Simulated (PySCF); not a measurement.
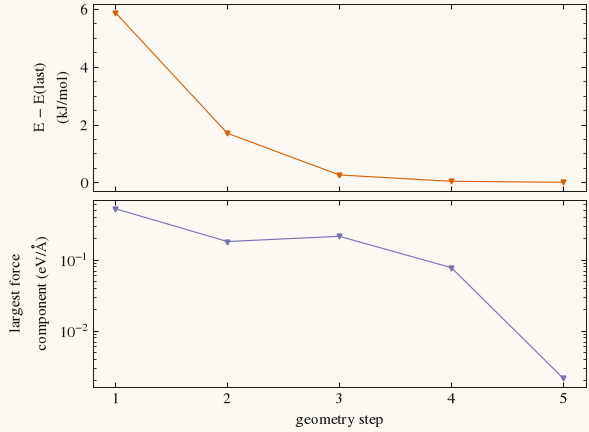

History of a geometry optimisation. The run: SnCl2 molecule, by RKS-based BP86, Sn def2-TZVP with ECP28, Cl def2-TZVP; non-relativistic Hamiltonian with scalar-relativistic core potentials; density fitting (PySCF). The start has point group C2v, which is kept. A held symmetry can leave a saddle point.

The optimisation met its thresholds at geometry 5, counting the start as the first. The energy fell by about 5.9 kJ/mol from the first step to the last. The largest force component goes from about 0.52 eV/Å at the start to 2.1 × 10⁻³ eV/Å at the end.

The PySCF run behind this (3 atoms in its input) needed 6.6 s (wall time) on 4 threads (processor not recorded).
